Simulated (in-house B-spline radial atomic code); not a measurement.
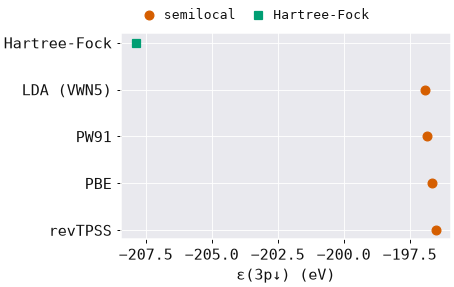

The chromium ion Cr⁸⁺ in the configuration [Ne] 3s2 3p4 (high spin). All runs are non-relativistic, spin-polarised and spherical, computed with an in-house B-spline radial code. Hartree-Fock is the average over the configuration. The plot shows the eigenvalue (eV) of the 3p down orbital by 5 methods.

**Rank the methods.**

The deepest is Hartree-Fock (−207.9) and the shallowest revTPSS (−196.5), a spread of 11.4 eV. In order (eV): Hartree-Fock (−207.9), LDA (VWN5) (−196.9), PW91 (−196.8), PBE (−196.6), revTPSS (−196.5). On the whole, exact exchange removes self-interaction and deepens occupied levels.

Timing: 5 timed runs behind this took 0.08 to 0.23 s of wall time each (median 0.12 s), on one thread (processor not recorded).
